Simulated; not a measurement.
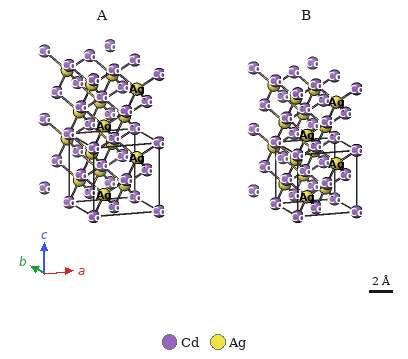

Two geometries of solid CdAg (a generated structure, set up in F-43m) (coarse preliminary run), drawn at one scale. One is the start of a relaxation, the other its converged end. A ball-and-stick model of the conventional cell (4 times the calculation's cell), repeated 1 × 2 × 2 with one cell outlined, seen slightly off an axis. Lengths and directions refer to the drawn axes.

All numbers below come from DFT PBE, scalar-relativistic, plane waves, PAW. Settings: plane-wave cutoff 420 eV; k-point mesh 6 × 6 × 6; occupations gaussian; smearing width 0.1 eV; no spin polarisation; cell and atoms relaxed; force threshold 0.04 eV/Å; at most 70 steps.

Which one is relaxed?

Answer. Structure A is the relaxed one. No atom moves by more than 0.005 Å relative to the cell. The volume changes by +38.1 %, with a = b = c 5.712 → 6.360 Å (+11.3 %). Among the contacts that change: Ag–Cd 2.473 → 2.754 Å. The space group stays F-43m (No. 216). After 4 accepted moves (6 points after the start) the energy has fallen by 416 meV per atom. All forces vanish by symmetry, so only the cell relaxes. The pressure goes from 21.03 to 0.19 GPa. The SCF was repeated twice at an unchanged geometry on a basis and grid sized afresh for the cell, which shifted the energy by 6.1 meV per atom at most.

The PBE cell relaxation behind this (2 atoms in its input) took 25 s of wall time on one thread of Arm Neoverse N1, with a peak memory of 0.33 GiB. The command was `dft run input.yaml --threads 1 --pin off --max-ram 2560MiB --backend cpu --events-out ev --progress --plain --runs-dir out`. The host was shared, and the program was a development build.
